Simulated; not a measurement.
**C4H4AgO (charge +1): density, localisation and related maps**

Input file:

```
crystal:
  periodic: [false, false, false]
  atoms:
    - {symbol: Ag, position_ang: [0.110317, -2.090687, -1.212378]}
    - {symbol: C, position_ang: [-0.860294, -0.344048, -0.002343]}
    - {symbol: C, position_ang: [-0.395244, 0.888914, -0.565775]}
    - {symbol: C, position_ang: [0.830435, 1.099140, -0.033391]}
    - {symbol: O, position_ang: [1.177519, 0.091508, 0.799992]}
    - {symbol: C, position_ang: [0.167257, -0.787413, 0.829573]}
    - {symbol: H, position_ang: [-1.872114, -0.730194, -0.016120]}
    - {symbol: H, position_ang: [-0.924971, 1.535117, -1.246960]}
    - {symbol: H, position_ang: [1.561280, 1.883296, -0.151701]}
    - {symbol: H, position_ang: [0.205814, -1.545634, 1.599003]}
basis:
  gaussian: {orbitals: "def2-TZVPPD.json"}
total_charge: 1
hamiltonian: {xc: pbe0, dispersion: d4}
output: {orbitals: {seedname: orbitals}}
```

Launched as:

```sh
dft run in.yaml --threads 2 --pin off --events-out ev --progress --plain --max-ram 22528MiB --backend cuda --devices 0, --max-vram 18GiB
```

Geometry: PBE0-D4/def2-TZVP; core potentials replace the inner electrons of Ag.

All numbers below come from an electronic-structure code, RKS PBE0-D4/def2-TZVPPD.

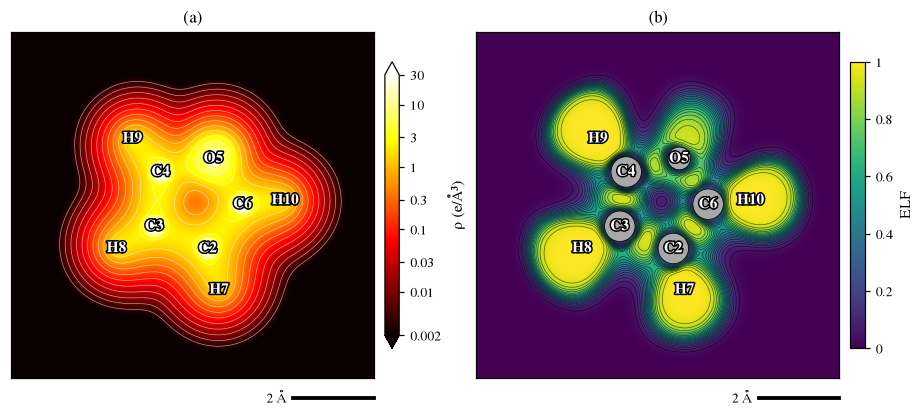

Figure 1. (a) electron density; (b) electron localisation function on the plane of atoms C2, C3 and C4. Grey discs cover the atomic cores in the ELF map.

### Read the bonding off the picture.

The section cuts through C, O and H sites. C–O (1.34 Å): the density is about 2.5 e/Å³ at the midpoint; the ELF peaks at about 0.90 between the atoms: a polar covalent bond. C–C (1.35 Å): ρ is about 2.3 e/Å³ halfway; the ELF peaks at about 0.95 between the atoms, as expected for a covalent bond. C–H (1.08 Å): ρ is about 2.1 e/Å³ halfway; the ELF climbs to about 1 towards the hydrogen, as it does in any bond to H: an ordinary covalent bond to hydrogen. C–C (1.39 Å): ρ is about 2.2 e/Å³ halfway; the ELF peaks at about 0.95 between the atoms (a covalent bond). The ELF also peaks beside O5, away from the bonds: lone-pair regions.

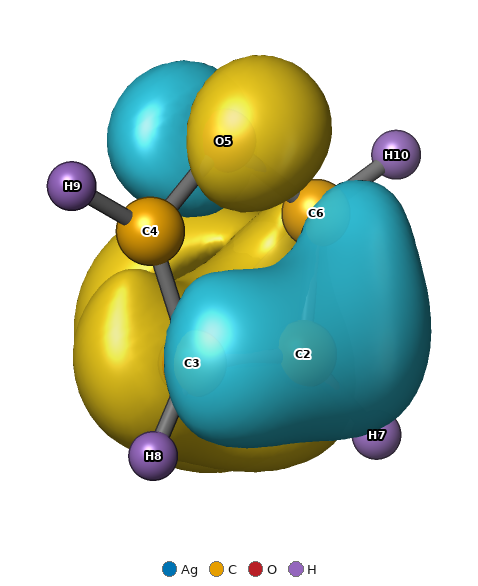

Figure 2. The HOMO−1 at ±0.1 Å⁻³ᐟ² (yellow and cyan are the two phases), seen at an oblique angle.

### What is the character of this orbital?

By Hirshfeld shares it lies mainly on Ag1 (about 25 %), C2 (about 25 %), O5 (about 20 %), C3 (about 15 %) and C6 (about 5 %). Its energy is −13.45 eV.

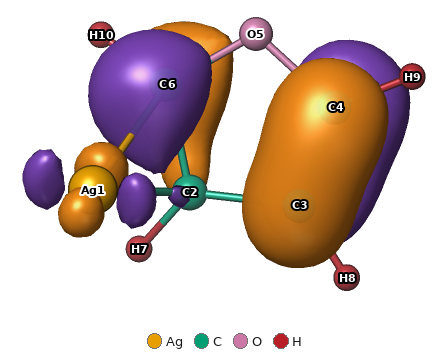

Figure 3. The HOMO at ±0.15 Å⁻³ᐟ² (orange and purple are the two phases), seen across its widest extent.

### Where does this orbital lie, and at what energy?

Its weight (Hirshfeld) is mainly on C4 (about 30 %), C3 (about 25 %), C6 (about 20 %), Ag1 (about 10 %) and C2 (about 5 %). Its energy is −12.07 eV.

The PBE0-D4/def2-TZVPPD run behind this (10 atoms in its input) needed 3.1 s of wall time on one NVIDIA H100 GPU, with 2 threads of AMD EPYC 7R13. The host and GPU were shared with other jobs. The program was a development build.
